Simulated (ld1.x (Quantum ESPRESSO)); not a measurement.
**A TM potential for Tc, from input to tests**

Aim: build the potential from the settings below, then test how well it stands in for the atom: other configurations, scattering, ghost states and the plane-wave cutoff that it needs.

Method: ld1.x (Quantum ESPRESSO) 7.5, PBE, scalar-relativistic.

### Step 1. The atom and the settings

The settings as typed:

| Quantity | Value |
| --- | --- |
| element | technetium (Tc, Z = 43) |
| type | norm-conserving Troullier–Martins (Kleinman–Bylander form) |
| frozen core | [Kr] |
| valence charge | 7 |
| reference configuration | 4d5 5s1.5 5p0 (charge +0.5) |
| partial waves | 5s (bound): rc 2.30 bohr; 5p (bound, empty): rc 2.65 bohr; 4d (bound): rc 1.60 bohr |
| local potential | all-electron potential smoothed inside 1.60 bohr (lloc = -1) |
| core correction | a·sin(br)/r model core inside 1.55 bohr |

An earlier all-electron run gives the scale for the radii.

All-electron outer shells of the reference configuration (PBE, scalar-relativistic, ld1.x):

| shell | level (eV) | outermost node (bohr) | outermost maximum (bohr) |
| --- | --- | --- | --- |
| 4s | -77.01 | 0.50 | 0.95 |
| 4p | -48.98 | 0.51 | 1.03 |
| 4d | -10.24 | 0.50 | 1.27 |
| 5s | -8.12 | 1.28 | 2.69 |
| 5p | -4.01 | 1.45 | 3.41 |

### Step 2. Generation

Input file Tc.in:

```
 &input
   title='Tc', zed=43., rel=1, dft='PBE', iswitch=3,
   config='[Kr] 4d5 5s1.5 5p0',
   nld=3, rlderiv=2.90, eminld=-3.0, emaxld=5.0, deld=0.02
 /
 &inputp
   pseudotype=2, tm=.true., lloc=-1, rcloc=1.60,
   nlcc=.true., rcore=1.55,
   file_pseudopw='Tc.UPF', file_wfcaegen='ae.wfc', file_wfcncgen='nc.wfc', file_beta='beta', file_chi='chi'
 /
3
5S  1  0   1.50   0.00  2.30  2.30  0.0
5P  2  1   0.00   0.00  2.65  2.65  0.0
4D  3  2   5.00   0.00  1.60  1.60  0.0
 &test
   configts(1)='4d5 5s1.5 5p0'
 /
```

Command:

```bash
ld1.x < Tc.in > Tc.out
```

Output in Tc.out (without the banner and most projector matrices):

```text
     Program LD1 v.7.5
     --------------------------- All-electron run ----------------------------

     Tc
     scalar relativistic calculation

     atomic number is 43.00
     dft =PBE   lsd =0 sic =0 latt =0  beta=0.20 tr2=1.0E-14
     Exchange-correlation= PBE
                           (   1   4   3   4   0   0   0)
     mesh =1231 r(mesh) = 100.86670 a.u. xmin = -7.00 dx = 0.01250
     1 Ry =  13.60569312 eV, c = 137.03599908

     n l     nl                  e(Ry)          e(Ha)          e(eV)
     1 0     1S 1( 2.00)     -1534.0922      -767.0461    -20872.3870
     2 0     2S 1( 2.00)      -219.0988      -109.5494     -2980.9909
     2 1     2P 1( 6.00)      -196.1152       -98.0576     -2668.2833
     3 0     3S 1( 2.00)       -38.3845       -19.1922      -522.2471
     3 1     3P 1( 6.00)       -30.8394       -15.4197      -419.5921
     4 0     4S 1( 2.00)        -5.6600        -2.8300       -77.0086
     4 1     4P 1( 6.00)        -3.6000        -1.8000       -48.9810
     3 2     3D 1(10.00)       -18.6313        -9.3156      -253.4915
     4 2     4D 1( 5.00)        -0.7527        -0.3764       -10.2415
     5 0     5S 1( 1.50)        -0.5970        -0.2985        -8.1228
     5 1     5P 1( 0.00)        -0.2949        -0.1475        -4.0126

     final scf error:  7.0E-15 reached in  23 iterations

     Etot =   -8570.948512 Ry,   -4285.474256 Ha, -116613.695225 eV

     Ekin =    8850.240654 Ry,    4425.120327 Ha,  120413.658402 eV
     Encl =  -20644.897076 Ry,  -10322.448538 Ha, -280888.134166 eV
     Eh   =    3479.951501 Ry,    1739.975750 Ha,   47347.152204 eV
     Exc  =    -256.243591 Ry,    -128.121796 Ha,   -3486.371665 eV

     normalization and overlap integrals

     s(1S/1S) =  1.000000  <r> =   0.0343  <r2> =    0.0016  r(max) =   0.0224
     s(2S/2S) =  1.000000  <r> =   0.1496  <r2> =    0.0264  r(max) =   0.1257
     s(2P/2P) =  1.000000  <r> =   0.1304  <r2> =    0.0208  r(max) =   0.1004
     s(3S/3S) =  1.000000  <r> =   0.4154  <r2> =    0.1976  r(max) =   0.3730
     s(3P/3P) =  1.000000  <r> =   0.4163  <r2> =    0.2016  r(max) =   0.3638
     s(4S/4S) =  1.000000  <r> =   1.0578  <r2> =    1.2678  r(max) =   0.9525
     s(4P/4P) =  1.000000  <r> =   1.1724  <r2> =    1.5755  r(max) =   1.0266
     s(3D/3D) =  1.000000  <r> =   0.3990  <r2> =    0.1910  r(max) =   0.3131
     s(4D/4D) =  1.000000  <r> =   1.6969  <r2> =    3.5166  r(max) =   1.2697
     s(5S/5S) =  1.000000  <r> =   3.1552  <r2> =   11.3450  r(max) =   2.6880
     s(5P/5P) =  1.000000  <r> =   4.1840  <r2> =   20.1670  r(max) =   3.4086

     ------------------------ End of All-electron run ------------------------

     --------------------- Generating NC pseudopotential ---------------------

      Generating local potential from pseudized AE potential:
      Matching radius rcloc =   1.6000

      Local pseudo, rcloc= 1.590 Estimated cut-off energy=     9.81 Ry

      Computing core charge for nlcc:

       r > 1.55 : true rho core
       r < 1.55 : rho core = a sin(br)/r    a=   4.98  b=   1.71

      Integrated core pseudo-charge :   6.02

      Wfc   5S  rcut= 2.314  Using Troullier-Martins method

      Wfc   5P  rcut= 2.622  Using Troullier-Martins method

      Wfc   4D  rcut= 1.590  Using Troullier-Martins method

     ------------------- End of pseudopotential generation -------------------

     [... the all-electron block is printed once more ...]


     Computing logarithmic derivative in   2.91558
     Computing logarithmic derivative in   2.91558
     Computing the partial wave expansion
     R is outside the sphere for l=    0 j= 0.00
     R is outside the sphere for l=    1 j= 0.00
     R is outside the sphere for l=    2 j= 0.00

     ---------------------- Testing the pseudopotential ----------------------

     Tc
     scalar relativistic calculation

     atomic number is 43.00   valence charge is  7.00
     dft =PBE   lsd =0 sic =0 latt =0  beta=0.20 tr2=1.0E-14
     mesh =1231 r(mesh) = 100.86670 xmin = -7.00 dx = 0.01250

     n l     nl             e AE (Ry)        e PS (Ry)    De AE-PS (Ry)
     3 2     4D   1( 5.00)       -0.75274       -0.75274        0.00000
     1 0     5S   1( 1.50)       -0.59702       -0.59702        0.00000
     2 1     5P   1( 0.00)       -0.29492       -0.29492       -0.00000

     eps = 4.0E-16  iter =  4

     Etot =   -8570.948512 Ry,   -4285.474256 Ha, -116613.695225 eV
     Etotps =   -29.638446 Ry,     -14.819223 Ha,    -403.251595 eV

     Ekin =      23.162466 Ry,      11.581233 Ha,     315.141403 eV
     Encl =     -58.854081 Ry,     -29.427040 Ha,    -800.750563 eV
     Ehrt =      19.153122 Ry,       9.576561 Ha,     260.591493 eV
     Ecxc =     -13.038251 Ry,      -6.519126 Ha,    -177.394443 eV
     (Ecc =      -6.511481 Ry,      -3.255741 Ha,     -88.593218 eV)
     Epseu=      -0.061701 Ry,      -0.030851 Ha,      -0.839485 eV

     ---------------------- End of pseudopotential test ----------------------
```

It took 1.1 s on 1 thread of Neoverse-V2, shared host. (Generation and the later configuration tests together.)

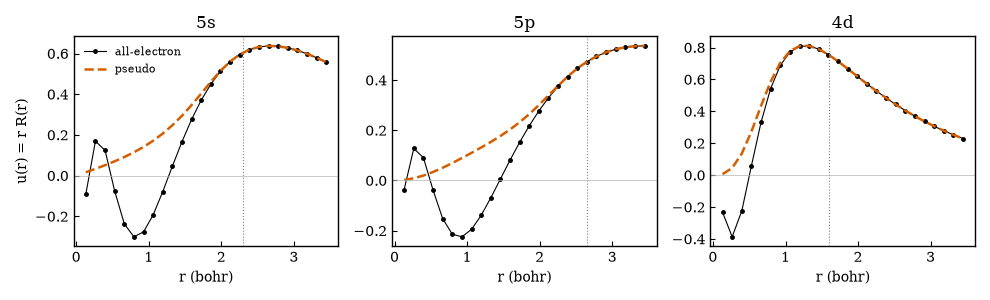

All-electron and pseudo partial waves (5s, 5p, 4d), with the matching radii dotted. The curves join 26 sampled radii, too few to resolve the innermost nodes.

### Step 3. Configuration tests

Input file Tc.test.in:

```
 &input
   title='Tc', zed=43., rel=1, dft='PBE', iswitch=2,
   config='[Kr] 4d5 5s1.5 5p0'
 /
 &test
   file_pseudo='Tc.UPF', nconf=8,
   configts(1)='4d5 5s1.5 5p0',
   configts(2)='4d5 5s2 5p0',
   configts(3)='4d5 5s1 5p0',
   configts(4)='4d5 5s0 5p0',
   configts(5)='4d5.5 5s1.5 5p0',
   configts(6)='4d5 5s0 5p2',
   configts(7)='4d6 5s1 5p0',
   configts(8)='4d5 5s1 5p1'
 /
```

Command:

```bash
ld1.x < Tc.test.in > Tc.test.out
```

Tc.test.out, the pseudopotential blocks, each with the warnings that came before it:

```text
     ---------------------- Testing the pseudopotential ----------------------

     Tc
     scalar relativistic calculation

     atomic number is 43.00   valence charge is  7.00
     dft =PBE   lsd =0 sic =0 latt =0  beta=0.20 tr2=1.0E-14
     mesh =1231 r(mesh) = 100.86670 xmin = -7.00 dx = 0.01250

     n l     nl             e AE (Ry)        e PS (Ry)    De AE-PS (Ry)
     3 2     4D   1( 5.00)       -0.75274       -0.75274        0.00000
     1 0     5S   1( 1.50)       -0.59702       -0.59702        0.00000
     2 1     5P   1( 0.00)       -0.29492       -0.29492       -0.00000

     eps = 4.1E-16  iter =  4

     Etot =   -8570.948512 Ry,   -4285.474256 Ha, -116613.695225 eV
     Etotps =   -29.638445 Ry,     -14.819223 Ha,    -403.251591 eV

     Ekin =      23.162466 Ry,      11.581233 Ha,     315.141411 eV
     Encl =     -58.854081 Ry,     -29.427041 Ha,    -800.750568 eV
     Ehrt =      19.153122 Ry,       9.576561 Ha,     260.591495 eV
     Ecxc =     -13.038251 Ry,      -6.519126 Ha,    -177.394444 eV
     (Ecc =      -6.511481 Ry,      -3.255741 Ha,     -88.593218 eV)
     Epseu=      -0.061701 Ry,      -0.030851 Ha,      -0.839485 eV

     ---------------------- End of pseudopotential test ----------------------

     ---------------------- Testing the pseudopotential ----------------------

     Tc
     [...]
     n l     nl             e AE (Ry)        e PS (Ry)    De AE-PS (Ry)
     3 2     4D   1( 5.00)       -0.48964       -0.49098        0.00134
     1 0     5S   1( 2.00)       -0.37064       -0.37039       -0.00026
     2 1     5P   1( 0.00)       -0.10285       -0.10271       -0.00014

     eps = 3.2E-15  iter =  7

     Etot =   -8571.189731 Ry,   -4285.594865 Ha, -116616.977176 eV
     Etotps =   -29.879636 Ry,     -14.939818 Ha,    -406.533156 eV
     dEtot_ae =      -0.241219 Ry
     dEtot_ps =      -0.241191 Ry,   Delta E=      -0.000028 Ry

     [...]
     ---------------------- End of pseudopotential test ----------------------

     ---------------------- Testing the pseudopotential ----------------------

     Tc
     [...]
     n l     nl             e AE (Ry)        e PS (Ry)    De AE-PS (Ry)
     3 2     4D   1( 5.00)       -1.03602       -1.03472       -0.00129
     1 0     5S   1( 1.00)       -0.83742       -0.83797        0.00056
     2 1     5P   1( 0.00)       -0.50476       -0.50511        0.00035

     eps = 1.5E-16  iter =  7

     Etot =   -8570.590496 Ry,   -4285.295248 Ha, -116608.824173 eV
     Etotps =   -29.280245 Ry,     -14.640123 Ha,    -398.378031 eV
     dEtot_ae =       0.358016 Ry
     dEtot_ps =       0.358200 Ry,   Delta E=      -0.000184 Ry

     [...]
     ---------------------- End of pseudopotential test ----------------------

     Warning: n=2, l=1 expected 0 nodes, found 1
     ---------------------- Testing the pseudopotential ----------------------

     Tc
     [...]
     n l     nl             e AE (Ry)        e PS (Ry)    De AE-PS (Ry)
     3 2     4D   1( 5.00)       -1.65381       -1.65133       -0.00248
     1 0     5S   1( 0.00)       -1.35329       -1.35660        0.00331
     2 1     5P   1( 0.00)       -0.96265       -0.96265        0.00000

     eps = 9.1E-18  iter =  7

     Etot =   -8569.498933 Ry,   -4284.749466 Ha, -116593.972699 eV
     Etotps =   -28.186822 Ry,     -14.093411 Ha,    -383.501255 eV
     dEtot_ae =       1.449579 Ry
     dEtot_ps =       1.451623 Ry,   Delta E=      -0.002044 Ry

     [...]
     ---------------------- End of pseudopotential test ----------------------

     ---------------------- Testing the pseudopotential ----------------------

     Tc
     [...]
     n l     nl             e AE (Ry)        e PS (Ry)    De AE-PS (Ry)
     3 2     4D   1( 5.50)       -0.40578       -0.40280       -0.00297
     1 0     5S   1( 1.50)       -0.33775       -0.33911        0.00136
     2 1     5P   1( 0.00)       -0.08682       -0.08760        0.00077

     eps = 1.6E-16  iter = 10

     Etot =   -8571.236354 Ry,   -4285.618177 Ha, -116617.611511 eV
     Etotps =   -29.925412 Ry,     -14.962706 Ha,    -407.155967 eV
     dEtot_ae =      -0.287842 Ry
     dEtot_ps =      -0.286966 Ry,   Delta E=      -0.000875 Ry

     [...]
     ---------------------- End of pseudopotential test ----------------------

     ---------------------- Testing the pseudopotential ----------------------

     Tc
     [...]
     n l     nl             e AE (Ry)        e PS (Ry)    De AE-PS (Ry)
     3 2     4D   1( 5.00)       -0.67919       -0.68116        0.00197
     1 0     5S   1( 0.00)       -0.49401       -0.49462        0.00061
     2 1     5P   1( 2.00)       -0.19671       -0.19672        0.00001

     eps = 8.2E-15  iter = 13

     Etot =   -8570.622968 Ry,   -4285.311484 Ha, -116609.265980 eV
     Etotps =   -29.312457 Ry,     -14.656229 Ha,    -398.816300 eV
     dEtot_ae =       0.325544 Ry
     dEtot_ps =       0.325988 Ry,   Delta E=      -0.000444 Ry

     [...]
     ---------------------- End of pseudopotential test ----------------------

     ---------------------- Testing the pseudopotential ----------------------

     Tc
     [...]
     n l     nl             e AE (Ry)        e PS (Ry)    De AE-PS (Ry)
     3 2     4D   1( 6.00)       -0.32877       -0.32397       -0.00480
     1 0     5S   1( 1.00)       -0.30646       -0.30986        0.00340
     2 1     5P   1( 0.00)       -0.07179       -0.07343        0.00164

     eps = 4.8E-16  iter =  9

     Etot =   -8571.258782 Ry,   -4285.629391 Ha, -116617.916660 eV
     Etotps =   -29.944557 Ry,     -14.972278 Ha,    -407.416451 eV
     dEtot_ae =      -0.310270 Ry
     dEtot_ps =      -0.306112 Ry,   Delta E=      -0.004158 Ry

     [...]
     ---------------------- End of pseudopotential test ----------------------

     ---------------------- Testing the pseudopotential ----------------------

     Tc
     [...]
     n l     nl             e AE (Ry)        e PS (Ry)    De AE-PS (Ry)
     3 2     4D   1( 5.00)       -0.59076       -0.59187        0.00111
     1 0     5S   1( 1.00)       -0.43818       -0.43822        0.00004
     2 1     5P   1( 1.00)       -0.15415       -0.15406       -0.00010

     eps = 6.1E-15  iter =  7

     Etot =   -8570.913814 Ry,   -4285.456907 Ha, -116613.223141 eV
     Etotps =   -29.603688 Ry,     -14.801844 Ha,    -402.778695 eV
     dEtot_ae =       0.034698 Ry
     dEtot_ps =       0.034757 Ry,   Delta E=      -0.000060 Ry

     [...]
     ---------------------- End of pseudopotential test ----------------------
```

Excitation and ionisation energies from 4d5 5s1.5 5p0, with the error of the potential. A star marks tests that logged a warning.

```csv
valence configuration,charge,ΔE all-electron (eV),error AE − PS (meV)
4d5 5s2 5p0,0,-3.282,-0.4
4d5 5s1 5p0,+1,4.871,-2.5
4d5 5s0 5p0 *,+2,19.723,-28
4d5.5 5s1.5 5p0,0,-3.916,-12
4d5 5s0 5p2,0,4.429,-6.0
4d6 5s1 5p0,0,-4.221,-57
4d5 5s1 5p1,0,0.472,-0.8
```

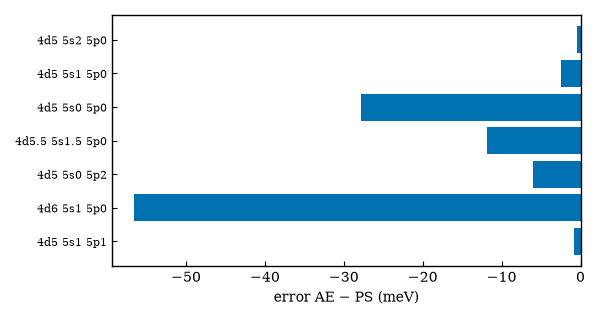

Error of the potential in each test configuration.

### Step 4. Logarithmic derivatives

Taken from the files of the generation run. The phase is arctan(r·u′/u) with u = r·R, unwrapped, with energies in Ry. A pole is an energy at which the radial function vanishes at the test radius. The pseudo phase is shifted by a multiple of π to meet the all-electron one at the reference energy. Levels narrower than the energy grid can be missing from the poles. The last column is the largest difference on the grid between −1 and +1 Ry.

| channel | radius (bohr) | reference (Ry) | poles AE | poles PS | window around the reference with phases within 0.05 rad (Ry) | largest difference near zero (rad) |
| --- | --- | --- | --- | --- | --- | --- |
| s | 2.92 | -0.60 | 1.11 | 0.94, 4.23 | below 1.5 | 0.021 |
| p | 2.92 | -0.29 | 2.15 | -1.62, 2.02 | -1.5 to 3.1 | 0.004 |
| d | 2.92 | -0.75 | -0.52, 4.13 | -0.52, 4.12 | the whole range | 0.000 |

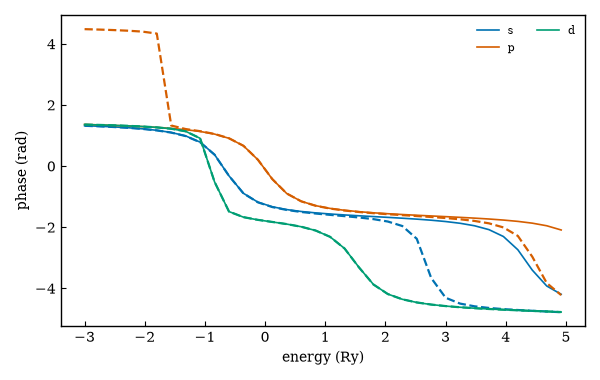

Phases by channel: all-electron solid, pseudo dashed.

### Step 5. Cutoff and ghost test in a Bessel basis

This step uses the generator's waves and projectors in a separate script. Basis: spherical Bessel functions vanishing at 20 bohr, q² up to the cutoff; potential fixed at the reference.

All-electron valence levels (Ry): 5s -0.5970, 5p -0.2949, 4d -0.7527. The lowest levels of each channel (Ry) by cutoff; the last column sums, over occupied levels, occupation times the distance from the level at 400 Ry. A positive value at high cutoff is not a bound level.

```tsv
cutoff (Ry)	s #1	s #2	p #1	p #2	d #1	f #1	Σ f·Δε (mRy)
8	-3.2324	-0.5892	-0.2952	-0.0451	-0.2412	0.0294	2569.2
15	-5.7793	-0.5961	-0.7618	-0.2946	-0.4657	0.0294	1436.6
25	-6.6441	-0.5967	-1.4546	-0.2948	-0.6714	0.0294	407.4
35	-6.7805	-0.5969	-1.5981	-0.2949	-0.7372	0.0294	77.7
50	-6.8147	-0.5970	-1.6375	-0.2949	-0.7522	0.0294	2.7
55	-6.8160	-0.5970	-1.6393	-0.2949	-0.7526	0.0294	0.9
70	-6.8166	-0.5970	-1.6403	-0.2949	-0.7527	0.0294	0.3
400	-6.8167	-0.5970	-1.6405	-0.2949	-0.7527	0.0294	0.0
```

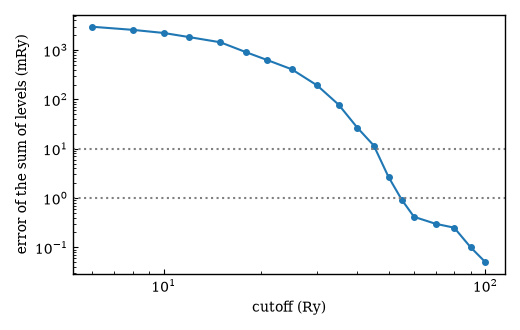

Occupation-weighted error of the valence levels against the cutoff; the dotted lines mark 10 and 1 mRy.

The sum stays within 10 mRy from 50 Ry and within 1 mRy from 55 Ry. The sum leaves out empty levels, which can need more. Ghost test: ghost states, bound below the all-electron valence or empty levels of the same l: s at -92.7 eV, p at -22.3 eV.

### Step 6. What came out

| quantity | value |
| --- | --- |
| cutoffs for 10 and 1 mRy, occupied levels | 50 Ry and 55 Ry |
| bound ghosts | s at -92.75 eV, p at -22.32 eV |
| largest test error (AE − PS) | -57 meV, for 4d6 5s1 5p0 |
| largest phase difference near zero energy, channels read | 0.021 rad |

What this shows: A bound ghost (s, p) makes it unfit for use: electrons can fall into a state that the atom doesn't have. By total energies transferability is fair: the largest error is 57 meV on 4.2 eV, for 4d6 5s1 5p0. By its cutoff, 50 Ry for the looser tolerance, it is of middling hardness. The slowest occupied level is 4d: taken alone it needs 50 Ry to come within 1 mRy, against 15 Ry for 5s. Near zero energy the phases of the channels with partial waves agree within 0.021 rad.
